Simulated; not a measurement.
# What SnO (model cell, started as CsCl type) distorts into

Which phase does SnO (model cell, started as CsCl type) fall into along its unstable mode, and how much energy does it gain?

Main program and level: unnamed code; DFT PBEsol, scalar-relativistic, plane waves, PAW.

The structure was built from a prototype and need not be the compound's stable phase.

## 1. The structure

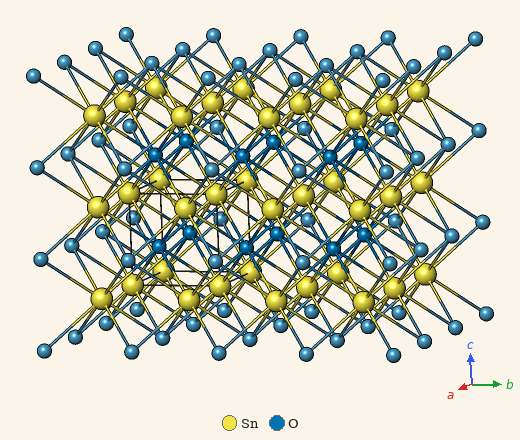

The starting structure, seen slightly off an axis (tin yellow, oxygen blue). 2×3×2 cells are drawn. Some periodic images of atoms are drawn too.

## 2. Response at finite wavevector

The cell comes from relaxations at this level that are not shown. Stability and thermal properties need the whole zone. Linear response on a 4×4×4 q mesh gives force constants as far as a supercell of that size would.

input.yaml

```yaml
crystal:
  lattice:
    - [3.0805550157, 0.0, 0.0]
    - [0.0, 3.0805550157, 0.0]
    - [0.0, 0.0, 3.0805550157]
  atoms:
    - { symbol: Sn, position: [0.0, 0.0, 0.0] }
    - { symbol: O, position: [0.5, 0.5, 0.5] }
kpoints:
  mp_grid: { grid: [12, 12, 12] }
hamiltonian:
  xc: pbesol
scf:
  occupations: { method: methfessel_paxton, width: 0.15 }
output:
  eigenvalues: true
phonons:
  method: dfpt
  qmesh: [4, 4, 4]
  temperatures: { t_max: 1000, t_step: 50 }
  qpath:
    path:
      - [[0.0, 0.0, 0.0], [0.0, 0.5, 0.0], [0.5, 0.5, 0.0], [0.0, 0.0, 0.0], [0.5, 0.5, 0.5], [0.0, 0.5, 0.0]]
      - [[0.5, 0.5, 0.5], [0.5, 0.5, 0.0]]
    npoints: 10
```

Run with:

```console
$ dft run input.yaml --threads 4 --pin off --max-ram 7168MiB --backend cpu --events-out ev --progress --plain --runs-dir out
```

Numbers of over 12 decimals in the logs are rounded to 6 here.

What it wrote:

```text
Engine: dft, aarch64-unknown-linux-gnu
Pseudopotentials: kind: paw
Pseudopotential: Sn, paw, valence charge 14, recommended cutoff 420 eV (normal), Sn.paw
Pseudopotential: O, paw, valence charge 6, recommended cutoff 420 eV (normal), O.paw
Functional definition: PBEsol
  exchange = pbesol_x
  correlation = pbesol_c
Crystal: 2 atoms, lattice volume = 29.234 Å³
Basis set: ecut = 420 eV, 587 PW (Γ), exchange–correlation on 48×48×48 points (8 copies of the dense FFT grid, shifted against one another)
Bands: 14, of which v1, the nominal top of the filled ones, is band 10 counted from 1 (9 counted from 0)
Symmetry: 48 space group operations
k-points: 84 of 1728
Non-local potential: Sn, projectors of the file, l = 0: 2, l = 1: 2, l = 2: 2, l = 3: 2
Non-local potential: O, projectors of the file, l = 0: 2, l = 1: 2, l = 2: 1
PAW form: soft (Blöchl's): semilocal exchange-correlation on the pseudo side does not see the compensation charge
PAW frozen core: Sn, regenerated for the run's functional, and the local potential with it (the file was generated under x = pbe(κ = 0.804, μ = 0.219515), c = pbe(β = 0.066725))
PAW frozen core: O, regenerated for the run's functional, and the local potential with it (the file was generated under x = pbe(κ = 0.804, μ = 0.219515), c = pbe(β = 0.066725))
PAW one-centre angular grid: Sn, 590 points (default); XC on 64 Gauss nodes
PAW one-centre angular grid: O, 110 points (default); XC on 64 Gauss nodes
Initial density: superposition of atomic densities (neutral atoms: chi_scale 0, normalization atom), corrected by the library's trained network
Initial wavefunctions: pseudopotential atomic-orbital guess
Functional: x = pbesol(κ = 0.804, μ = 0.123457), c = pbesol(β = 0.046)
SCF iter   1: F=—  HF=-6509.226150 eV  |F-HF|=—  |Δ(HF+E_count)|=         —  Δρ=1.13e-2  dr2=3.01e-2  ethr=1.77e-3  ⟨swp⟩=5.1  Hψ=5942  notcnv=0
preconditioner: auto → none  [insulator: Δε(μ)=0.265 eV  Ē_g=20.016 eV  σ=0.150 eV  W_gap=0.65  n_scr=6 (ndim 8)  ℏωp=30.7 eV  f_vac=0.000  D(μ)=0.16/eV (n_scr^D=0)  ε∞_Penn≈3.4]
SCF iter   2: F=—  HF=-6509.218242 eV  |F-HF|=—  |Δ(HF+E_count)|=   7.91e-3  S|Δr|=    0.00e0  Δρ=3.69e-3  dr2=4.11e-3  ethr=1.50e-4  ⟨swp⟩=1.6  Hψ=2008  notcnv=0
SCF iter   3: F=—  HF=-6509.217512 eV  |F-HF|=—  |Δ(HF+E_count)|=   7.30e-4  S|Δr|=    0.00e0  Δρ=5.21e-4  dr2=8.05e-5  ethr=2.06e-5  ⟨swp⟩=2.0  Hψ=1329  notcnv=0
SCF iter   4: F=—  HF=-6509.217506 eV  |F-HF|=—  |Δ(HF+E_count)|=   5.81e-6  S|Δr|=    0.00e0  Δρ=1.10e-4  dr2=2.49e-6  ethr=4.02e-7  ⟨swp⟩=1.7  Hψ=1301  notcnv=0
SCF iter   5: F=—  HF=-6509.217506 eV  |F-HF|=—  |Δ(HF+E_count)|=   2.40e-7  S|Δr|=    0.00e0  Δρ=1.05e-5  dr2=1.04e-8  ethr=1.24e-8  ⟨swp⟩=2.3  Hψ=1503  notcnv=0
SCF iter   6: F=—  HF=-6509.217506 eV  |F-HF|=—  |Δ(HF+E_count)|=   2.06e-8  S|Δr|=    0.00e0  Δρ=5.07e-7  dr2=4.83e-11  ethr=5.19e-11  ⟨swp⟩=2.0  Hψ=2006  notcnv=0
SCF iter   7: F=-6509.217506 eV  HF=-6509.217506 eV  |F-HF|=0.00e0  |Δ(HF+E_count)|=  2.64e-11  S|Δr|=    0.00e0  Δρ=1.19e-7  dr2=2.80e-12  ethr=1.00e-12  ⟨swp⟩=5.2  Hψ=4876  notcnv=0
SCF 1 converged in 7 iterations: F = -6509.217506 eV  dr2 = 2.80e-12
  greatest PAW one-centre occupation: 0.993 electrons in one spin orbital (limit 2), on the Sn atom at site 0 (counted from 0), in its partial waves of l = 2
Initial density: read from a saved state, or passed on in memory by an earlier SCF of this step, an earlier step, the calling program or the single point that the run made first
iter 1 solved again at ethr=7.25e-8 eV; its pass at ethr=3.10e-3 eV (dr2=1.45e-5 eV) is discarded
SCF iter   1: F=—  HF=-6509.217508 eV  |F-HF|=—  |Δ(HF+E_count)|=         —  Δρ=8.01e-7  dr2=1.56e-10  ethr=7.25e-8  ⟨swp⟩=3.0  Hψ=8851  notcnv=0
eigensolver tolerance schedule: the retry pair's looser diagonalisation over-reported the residual by 92925.45 of it (diagonalisation noise at an unbounded share of the residual, at the tolerance the schedule requests for it); recorded, not acted on — ethr = c·dr2/N_el stays at c = 1.0e-1
preconditioner: auto → none  [metal: Δε(μ)=0.082 eV  Ē_g=20.083 eV  σ=0.150 eV  W_gap=0.42  n_scr=6 (ndim 8)  ℏωp=30.7 eV  f_vac=0.000  D(μ)=0.16/eV (n_scr^D=0)]
SCF iter   2: F=—  HF=-6509.217506 eV  |F-HF|=—  |Δ(HF+E_count)|=   2.26e-6  S|Δr|=    0.00e0  Δρ=4.76e-7  dr2=5.27e-11  ethr=1.00e-12  ⟨swp⟩=3.0  Hψ=2452  notcnv=0
SCF iter   3: F=—  HF=-6509.217506 eV  |F-HF|=—  |Δ(HF+E_count)|=  7.28e-12  S|Δr|=    0.00e0  Δρ=2.62e-7  dr2=1.63e-11  ethr=1.00e-12  ⟨swp⟩=1.0  Hψ=1176  notcnv=0
SCF iter   4: F=-6509.217506 eV  HF=-6509.217506 eV  |F-HF|=7.28e-12  |Δ(HF+E_count)|=  5.46e-12  S|Δr|=    0.00e0  Δρ=1.76e-7  dr2=7.47e-12  ethr=1.00e-12  ⟨swp⟩=2.9  Hψ=3372  notcnv=0
SCF 2 converged in 4 iterations: F = -6509.217506 eV  dr2 = 7.47e-12
phonons: the bands overlap, so this run is a metal and interpolates without the dipole-dipole term. If the crystal is really an insulator or semiconductor, its LO-TO splitting is missing
NSCF: frozen V_eff on 84 k-points
NSCF: frozen V_eff on 196 k-points
DFPT response loops at q = (0, 0, 0) (fractional): preconditioner auto → Kerker (q_TF=auto, 2.561 Å⁻¹) (partly filled bands, converged f_vac=0.000); β = 1.00, the filter's whole step (`scf.mixing.beta` (0.50) is not read by the response loops under this deck's `scf.mixing.preconditioner`; to damp them name `kerker` or `kerker_dos`, under which they read `scf.mixing.beta`, and type it under 1.00, their step now; both keys bind the ground state too); Broyden in place of MSR1
NSCF: frozen V_eff on 1176 k-points
DFPT response loops at q = (0, 0, 0.25) (fractional): mixed as the last ones told, above
NSCF: frozen V_eff on 686 k-points
DFPT response loops at q = (0, 0, -0.5) (fractional): mixed as the last ones told, above
NSCF: frozen V_eff on 2016 k-points
DFPT response loops at q = (0, 0.25, 0.25) (fractional): mixed as the last ones told, above
NSCF: frozen V_eff on 1176 k-points
DFPT response loops at q = (0, 0.25, -0.5) (fractional): mixed as the last ones told, above
NSCF: frozen V_eff on 686 k-points
DFPT response loops at q = (0, -0.5, -0.5) (fractional): mixed as the last ones told, above
NSCF: frozen V_eff on 1872 k-points
DFPT response loops at q = (0.25, 0.25, 0.25) (fractional): mixed as the last ones told, above
NSCF: frozen V_eff on 2016 k-points
DFPT response loops at q = (0.25, 0.25, -0.5) (fractional): mixed as the last ones told, above
NSCF: frozen V_eff on 1176 k-points
DFPT response loops at q = (0.25, -0.5, -0.5) (fractional): mixed as the last ones told, above
NSCF: frozen V_eff on 392 k-points
DFPT response loops at q = (-0.5, -0.5, -0.5) (fractional): mixed as the last ones told, above
SCF converged after 7 iterations
Stability not checked: this state was not tested for a lower state beside it, because cold or Methfessel-Paxton smearing, or corrected tetrahedra, fill the levels in a way that the test cannot read (fill_not_monotonic; see scf.lower_state_search)
Free energy (F): -6509.217506 eV
Harris-Foulkes:  -6509.217506 eV  (|F-HF|=0.00e0)
Internal energy: -6509.217356 eV  (E = F + TS)
E sigma→0 (E₀):  -6509.217468 eV
Entropy (-TS):   -0.000149 eV (-0.075 meV/atom)
Fermi energy:    12.041925 eV
--- Per-component energies (eV) ---
  E_band       = -40.470142
  E_kinetic    = 358.626053
  E_local      = -890.229815  (includes V_loc(G=0)·N_el)
  E_nonlocal   = 17.175187
  E_hartree    = 524.160831
  E_xc         = -453.568530
  E_vxc        = -191.863827  (∫ρ·V_xc dr)
  E_paw        = -4212.367725  (= ΣΔE_a)
  E_vpaw       = -382.501788  (= ΣTr[D̂ρ^β])
  E_aug_tail   = 0.002315  (compensation charges beyond the density's cutoff)
  E_ewald      = -1853.335800
  E_core_change = 0.320128  (= ΣΔE_core)
  E_smearing   = -0.000149  (= −TS)
  E_closure    = -0.000000  (closes the sum)
  Σ components = -6509.217506   (vs F -6509.217506, Δ=0.00e0)
--- Band table (eV; the first three rows and the last of 84) ---
  k-point 0: bands = [... 6 lower, 4.4632, 9.2804, 9.2804, 9.2804, 19.9630, 19.9630, 20.2366, 20.2366]
  k-point 1: bands = [... 6 lower, 4.3587, 9.3107, 9.3291, 9.3291, 18.5207, 20.0460, 20.1909, 20.1909]
  k-point 2: bands = [... 6 lower, 4.0677, 9.4197, 9.4644, 9.4644, 16.9667, 20.0508, 20.0508, 20.2959]
  k-point 83: bands = [... 6 lower, 8.4427, 8.4427, 8.4427, 10.8772, 11.8214, 11.8214, 11.8214, 24.4953]
--- Phonons (Γ-DFPT): 2 representative perturbations + reference (Σ response iterations 7) ---
  ASR residual: 1.046e-4 → 0.000e0 eV/Å²; symmetrization residual: 3.010e-6 eV/Å²
  ASR residual per site (eV/Å²): 1.05e-4 7.05e-5
  Γ frequencies (cm⁻¹): -268.74 -268.74 -268.74 0.00 0.00 0.00
--- Phonons (arbitrary-q DFPT): 10 irreducible q on the 4×4×4 mesh ---
  q = [0.0000, 0.0000, 0.0000] (star 1, of the zone-centre solve; hermiticity 1.61e-6, symmetrization 5.22e-12): -268.74 -268.74 -268.74 -0.00 0.00 0.00
  q = [0.0000, 0.0000, 0.2500] (star 6, 4 solved perturbations in 1848 linear systems a pass and spin channel, the states on 588 of 1728 k-point pairs; hermiticity 3.61e-7, symmetrization 7.39e-13): -187.53 -187.53 -25.58 -25.58 130.41 268.00
  q = [0.0000, 0.0000, -0.5000] (star 3, 4 solved perturbations in 1078 linear systems a pass and spin channel, the states on 343 of 1728 k-point pairs; hermiticity 1.11e-14, symmetrization 2.55e-12): -96.45 -96.45 44.28 44.28 187.81 322.92
  q = [0.0000, 0.2500, 0.2500] (star 12, 4 solved perturbations in 3108 linear systems a pass and spin channel, the states on 1008 of 1728 k-point pairs; hermiticity 7.98e-7, symmetrization 3.70e-14): -264.84 -166.41 -57.28 105.38 118.78 255.00
  q = [0.0000, 0.2500, -0.5000] (star 12, 6 solved perturbations on 588 of 1728 k-point pairs; hermiticity 1.24e-7, symmetrization 2.19e-14): -153.44 -108.62 -104.74 -83.03 168.23 173.97
  q = [0.0000, -0.5000, -0.5000] (star 3, 4 solved perturbations in 1078 linear systems a pass and spin channel, the states on 343 of 1728 k-point pairs; hermiticity 2.45e-7, symmetrization 1.33e-13): -282.82 -282.82 -166.66 -121.00 146.77 146.77
  q = [0.2500, 0.2500, 0.2500] (star 8, 2 solved perturbations on 936 of 1728 k-point pairs; hermiticity 3.25e-7, symmetrization 4.72e-12): -122.85 -122.85 -95.53 111.46 111.46 158.01
  q = [0.2500, 0.2500, -0.5000] (star 12, 4 solved perturbations in 3108 linear systems a pass and spin channel, the states on 1008 of 1728 k-point pairs; hermiticity 4.90e-7, symmetrization 1.50e-12): -221.69 -145.98 44.16 143.47 157.14 203.72
  q = [0.2500, -0.5000, -0.5000] (star 6, 4 solved perturbations in 1848 linear systems a pass and spin channel, the states on 588 of 1728 k-point pairs; hermiticity 2.65e-7, symmetrization 5.24e-13): 28.82 55.53 55.53 162.26 164.28 164.28
  q = [-0.5000, -0.5000, -0.5000] (star 1, 2 solved perturbations on 196 of 1728 k-point pairs; hermiticity 7.05e-14, symmetrization 1.41e-11): 121.49 121.49 121.49 255.08 255.08 255.08
  sum rule: each row above includes the acoustic sum rule's correction from the zone centre's row sums; it moved no ω² by more than (1.09 cm⁻¹)²
  mesh force constants: q→R imaginary residual 3.40e-18; ASR residual 1.046e-4 → 0.000e0 eV/Å²; symmetrization residual 3.109e-15 eV/Å²
  interpolated dispersion: 62 rows × 6 modes
  density of states and harmonic sums: on the 20×20×20 q-mesh, interpolated from the force constants of a 4×4×4 supercell (no non-analytic term)
  largest difference from the sums on the solved wave vectors: F 1.81e-3 eV, S 3.20e-6 and C_V 1.78e-6 eV/K
  zero-point energy: 0.028993 eV/cell   skipped modes (ω ≤ 0): 791, of them read as no rigid motion or as one in doubt: 788 (2.793e0 modes/cell left out, lowest -282.82 cm⁻¹)   left out of the sums: 4.66e-1 of the cell's modes: C_V's classical limit lies that fraction below 3 k_B per atom; for a crystal, a wire or a layer, F and S can be off by more, and a phonons.interpolated_qmesh denser along its periods is the remedy for the sampling
```

It took 2.5 min on 4 threads of Arm Neoverse V2, shared host; peak memory 1.3 GiB; 9.6 min of CPU time.

The column dr2 measures how far the density is from self-consistency, as an energy; F and HF (Harris–Foulkes) agree once it is small.

Numbers from this step:

```yaml
volume_per_atom: 14.62 Å³
gap_on_the_k_mesh: 0 eV
sum_rule_residual_before_enforcement: 1.05e-4 eV/Å²
lowest_frequency_on_the_path: -282.8 cm⁻¹
point_group: m-3m
highest_frequency_on_the_path_or_at_a_solved_wavevector: 329.7 cm⁻¹
highest_optical_mode_at_the_zone_centre_no_lo_to_term: -268.7 cm⁻¹
lowest_optical_zone_centre_mode: -268.7 cm⁻¹
lowest_mode_on_the_q_mesh_acoustic_modes_at_gamma_apart: -282.8 cm⁻¹
```

Frequencies (cm⁻¹) solved at each irreducible wavevector; negative means imaginary. Frequencies by wavevector, by row:

| q in reciprocal lattice units | star | mode 1 | mode 2 | mode 3 | mode 4 | mode 5 | mode 6 |
| --- | --- | --- | --- | --- | --- | --- | --- |
| 0 0 0 | 1 | -268.7 | -268.7 | -268.7 | 0 | 0 | 0 |
| 0 0 0.25 | 6 | -187.5 | -187.5 | -25.6 | -25.6 | 130.4 | 268 |
| 0 0 -0.5 | 3 | -96.5 | -96.5 | 44.3 | 44.3 | 187.8 | 322.9 |
| 0 0.25 0.25 | 12 | -264.8 | -166.4 | -57.3 | 105.4 | 118.8 | 255 |
| 0 0.25 -0.5 | 12 | -153.4 | -108.6 | -104.7 | -83 | 168.2 | 174 |
| 0 -0.5 -0.5 | 3 | -282.8 | -282.8 | -166.7 | -121 | 146.8 | 146.8 |
| 0.25 0.25 0.25 | 8 | -122.8 | -122.8 | -95.5 | 111.5 | 111.5 | 158 |
| 0.25 0.25 -0.5 | 12 | -221.7 | -146 | 44.2 | 143.5 | 157.1 | 203.7 |
| 0.25 -0.5 -0.5 | 6 | 28.8 | 55.5 | 55.5 | 162.3 | 164.3 | 164.3 |
| -0.5 -0.5 -0.5 | 1 | 121.5 | 121.5 | 121.5 | 255.1 | 255.1 | 255.1 |

Interpolated from a 4×4×4 q mesh. Phonon branches along the path, in cm⁻¹:

| point | branch 1 | branch 2 | branch 3 | branch 4 | branch 5 | branch 6 |
| --- | --- | --- | --- | --- | --- | --- |
| Γ | -269 | -269 | -269 | 0 | 0 | 0 |
| X | -96 | -96 | 44 | 44 | 188 | 323 |
| M | -283 | -283 | -167 | -121 | 147 | 147 |
| Γ | -269 | -269 | -269 | 0 | 0 | 0 |
| R | 122 | 122 | 122 | 255 | 255 | 255 |
| X | -96 | -96 | 44 | 44 | 188 | 323 |
| jump to R | 122 | 122 | 122 | 255 | 255 | 255 |
| M | -283 | -283 | -167 | -121 | 147 | 147 |

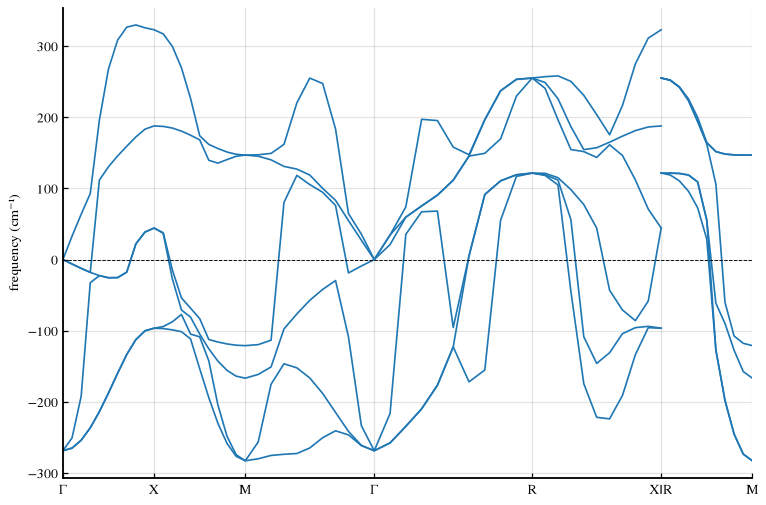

Phonon branches along the path.

Symmetry leaves 10 wavevectors to solve. The lowest mode among them, the acoustic zeros apart, lies at q = (0, -0.5, -0.5) and is imaginary, 282.8i cm⁻¹, so the energy falls along it.

## 3. The mode frozen in, largest atomic shift 0 Å

The mode followed lies at Γ with frequency 268.7i cm⁻¹ and is 3-fold degenerate, one of the unstable modes though not the softest. At small amplitude the distorted cell has space group no. 38 by a symmetry search on the positions. The undistorted cell that holds it gives the zero of energy on the same k mesh.

input.yaml, the sections that differ from step 2:

```yaml
output:
  forces: true
  stress: true
  eigenvalues: true
# crystal, kpoints, hamiltonian, scf: as in step 2
# phonons: removed
```

What it wrote:

```text
[...]
Crystal: 2 atoms, lattice volume = 29.234 Å³
Basis set: ecut = 420 eV, 587 PW (Γ), exchange–correlation on 48×48×48 points (8 copies of the dense FFT grid, shifted against one another)
Bands: 14, of which v1, the nominal top of the filled ones, is band 10 counted from 1 (9 counted from 0)
Symmetry: 48 space group operations
[...]
k-points: 84 of 1728
[...]
--- Band table (eV; the first three rows and the last of 84) ---
  k-point 0: bands = [... 6 lower, 4.4632, 9.2804, 9.2804, 9.2804, 19.9629, 19.9629, 20.2366, 20.2366]
  k-point 1: bands = [... 6 lower, 4.3588, 9.3107, 9.3291, 9.3291, 18.5207, 20.0460, 20.1909, 20.1909]
  k-point 2: bands = [... 6 lower, 4.0677, 9.4197, 9.4644, 9.4644, 16.9667, 20.0509, 20.0509, 20.2959]
  k-point 83: bands = [... 6 lower, 8.4427, 8.4427, 8.4427, 10.8772, 11.8214, 11.8214, 11.8214, 24.4952]
[key lines of the parts left out:]
SCF converged after 5 iterations
Free energy (F): -6509.217506 eV
Fermi energy:    12.041921 eV
P = ⅓ Tr σ = -0.0012 GPa (-0.012 kbar)
```

Elapsed: 0.54 s, on 4 threads; peak memory 0.31 GiB; 1.6 s of CPU time.

Numbers from this step:

- pressure: -0.001189 GPa
- energy from the undistorted cell: 0 meV/atom

The run ends at a pressure of 0.00 GPa.

## 4. The mode frozen in, largest atomic shift 0.6 Å

The atoms are moved along the unstable eigenvector, the largest shift by 0.6 Å, with the cell fixed.

input.yaml, the sections that differ from step 3:

```yaml
crystal:
  lattice:
    - [3.0805550157, 0.0, 0.0]
    - [0.0, 3.0805550157, 0.0]
    - [0.0, 0.0, 3.0805550157]
  atoms:
    - { symbol: Sn, position: [0.0, 0.0185614892, 0.0185614892] }
    - { symbol: O, position: [0.5, 0.3622767435, 0.3622767435] }
# kpoints, hamiltonian, scf, output: as in step 3
```

What it wrote:

```text
[...]
Crystal: 2 atoms, lattice volume = 29.234 Å³
Basis set: ecut = 420 eV, 587 PW (Γ), exchange–correlation on 48×48×48 points (8 copies of the dense FFT grid, shifted against one another)
Bands: 14, of which v1, the nominal top of the filled ones, is band 10 counted from 1 (9 counted from 0)
Symmetry: 4 space group operations
[...]
k-points: 301 of 1728 (time reversal used)
[...]
--- Band table (eV; the first three rows and the last of 301) ---
  k-point 0: bands = [... 6 lower, 4.9843, 8.2551, 8.8131, 9.2656, 17.1601, 18.6879, 21.0088, 23.1351]
  k-point 1: bands = [... 6 lower, 4.8704, 8.2977, 8.8279, 9.2991, 17.0420, 18.5708, 20.9614, 22.7836]
  k-point 2: bands = [... 6 lower, 4.5508, 8.4146, 8.8776, 9.4195, 16.4152, 18.6077, 20.8222, 22.7222]
  k-point 300: bands = [... 6 lower, 6.3537, 7.0354, 8.1239, 11.1645, 11.8049, 14.0028, 14.1511, 23.3496]
[key lines of the parts left out:]
SCF converged after 6 iterations
Free energy (F): -6509.675926 eV
Fermi energy:    11.938195 eV
P = ⅓ Tr σ = 9.3686 GPa (93.686 kbar)
```

It took 2.8 s on 4 threads; peak memory 0.43 GiB.

This step gave:

| Quantity | Value |
| --- | --- |
| pressure | 9.369 GPa |
| energy from the undistorted cell | -229.3 meV/atom |

The energy, extrapolated to zero smearing, is -229.25 meV/atom against the undistorted cell.

The run ends at a pressure of 9.37 GPa, with forces up to 0.27 eV/Å.

## 5. Energy along the mode, all amplitudes (two of the runs are shown above)

An imaginary frequency means negative curvature, so the energy should fall and then rise again as anharmonic terms take over.

Numbers from this step:

- depth at the lowest point sampled: 229.3 meV/atom
- largest atomic shift at that point: 0.6 Å

The energy from the parent by largest atomic shift:

| largest atomic shift (Å) | energy from the parent (meV/atom) |
| --- | --- |
| 0.000 | 0 |
| 0.040 | -1.93 |
| 0.080 | -7.64 |
| 0.140 | -22.9 |
| 0.220 | -54.2 |
| 0.320 | -105 |
| 0.450 | -176 |
| 0.600 | -229 |

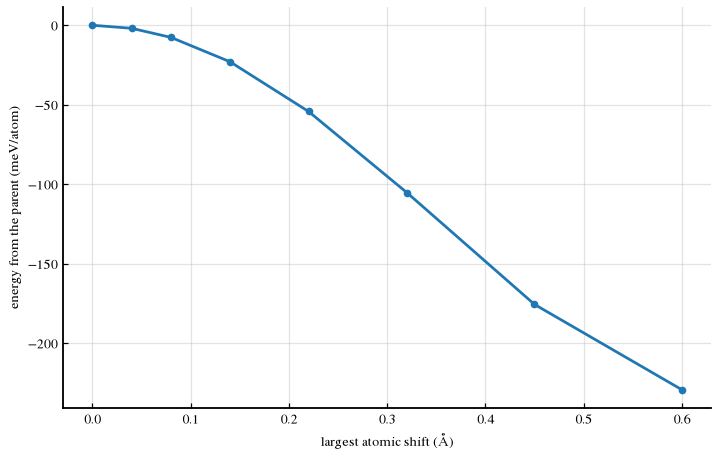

Energy from the parent, plotted against largest atomic shift.

Displacement at unit largest shift by atom:

| atom | x (Å) | y (Å) | z (Å) | size |
| --- | --- | --- | --- | --- |
| Sn1 | 0.000 | 0.095 | 0.095 | 0.134 |
| O2 | 0.000 | -0.707 | -0.707 | 1.000 |

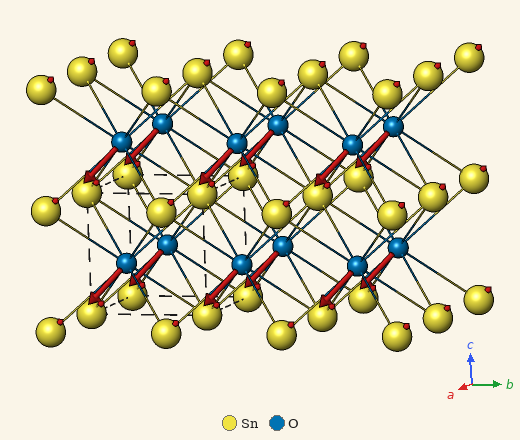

Displacement at unit largest shift as arrows, the longest 1.000 Å. 2×3×2 cells are drawn. Some periodic images of atoms are drawn too.

The lowest of the steps tried is the last one, at 0.6 Å, 229 meV/atom below the parent; the bottom of the well need not coincide with a step.

[end of part 1 of 3]

[Logs are printed without paths, hosts, clocks, repeated set-up lines and the standing remarks that a program may print on its own settings, such as how far it seeks lower states.]

[Hosts, paths, dates, database ids (printed as entryN), source tags and the programs' standing remarks are cut or masked in the printed files.]
